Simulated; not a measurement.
# Distances in amorphous Zn₀.₆₇Hg₀.₃₃Se₀.₆₃S₀.₃₇

Amorphous Zn₀.₆₇Hg₀.₃₃Se₀.₆₃S₀.₃₇ at 6.05 g/cm³. 60 atoms were held at 2500 K as a melt, then quenched to 500 K at 100 K/ps, with the Stillinger–Weber potential of Zhou and co-workers (2013); the structure is a snapshot at 500 K. g(r) compares the number of pairs at each distance with that of a uniform spread of atoms; distances are smeared by 0.07 Å. Other pairs aren't drawn.

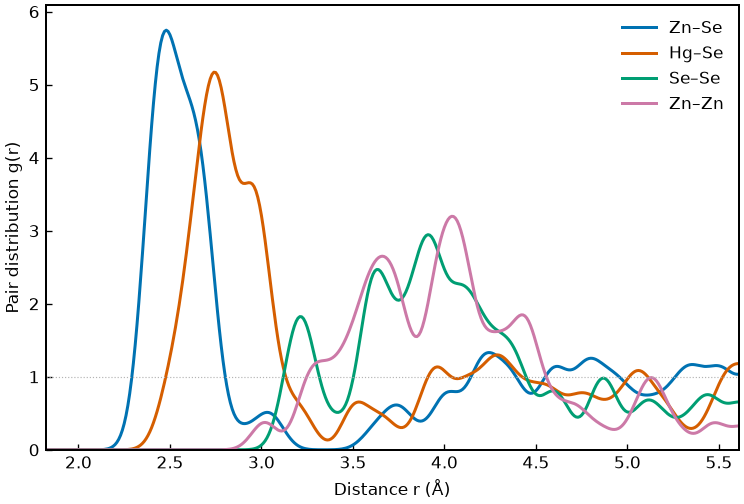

The Zn–Se bonds average 2.59 Å, with a spread of 0.16 Å, and no Zn–Se pair lies between 3.08 and 3.60 Å, so neighbours can be counted without a choice of cutoff: 2.45 for each Zn atom on average. Its S neighbours aren't counted here. The Hg–Se bonds average 2.83 Å, with a spread of 0.17 Å. Any cutoff between 3.25 and 3.51 Å counts the same neighbours: 3.10 for each Hg atom on average. Its S neighbours aren't counted here. The curves end at 5.6 Å, half the width of the periodic box.

Values given without a source come from calculations.

Measured cost: 32 s on 4 threads of Arm Neoverse V1, shared host (SCF, PBE, Zn20Hg10Se19S11, 60 atoms, k-mesh 1×1×1, cutoff 420 eV).
